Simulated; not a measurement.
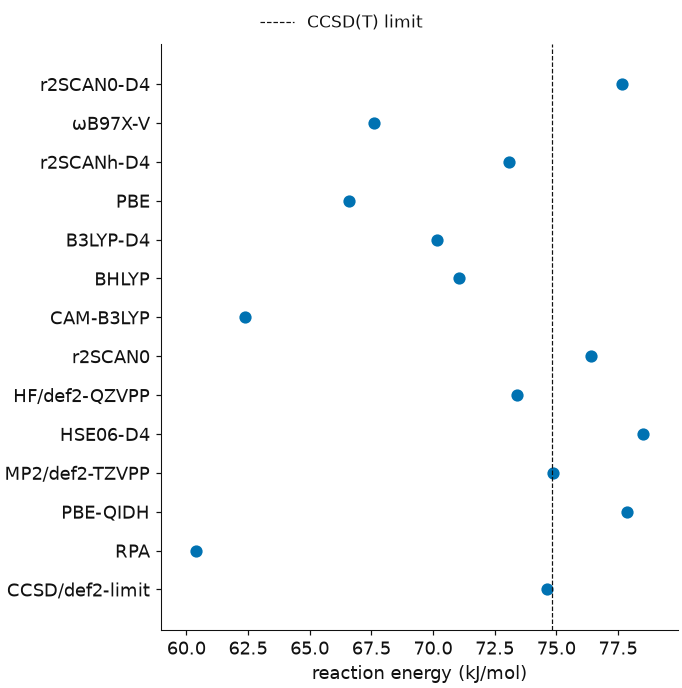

Electronic reaction energy of CH₅CdNS (C[S][Cd][NH2]) + H₂O (O) → CdNH₃O ([NH2][Cd][OH]) + CH₄S (CS) (SMILES in brackets) at several levels (functionals in def2-TZVPP unless a basis is named), isolated molecules at PBE0-D4 triple-zeta geometries, minima by their frequencies, no zero-point or thermal terms. The line is frozen-core CCSD(T) at the basis limit (MP2 extrapolated from triple and quadruple zeta, plus CCSD(T) less MP2 in a smaller set). PBE-QIDH and RPA hold a correlation term that converges slowly with the basis, so part of the distance to the limit is basis error. No dispersion term is added to PBE, BHLYP, CAM-B3LYP, r2SCAN0 and PBE-QIDH. The distance of MP2/def2-TZVPP to the limit includes basis error. Core potentials past Kr. The limit lies 4.8 kJ/mol from CCSD(T)/def2-TZVPP, so the line itself is uncertain by a part of that.

> Which level comes closest to the line (CCSD(T) limit), and which misses most?

Closest MP2/def2-TZVPP (74.9 kJ/mol), against 74.8 kJ/mol; farthest RPA (60.4 kJ/mol).

> What range do the values span, the line included?

From 60.4 kJ/mol (RPA) to 78.5 kJ/mol (HSE06-D4).

Known limits of this run: outer-core shells are correlated without core-valence functions, which makes the correlated values less sure; one conformer of each flexible molecule.
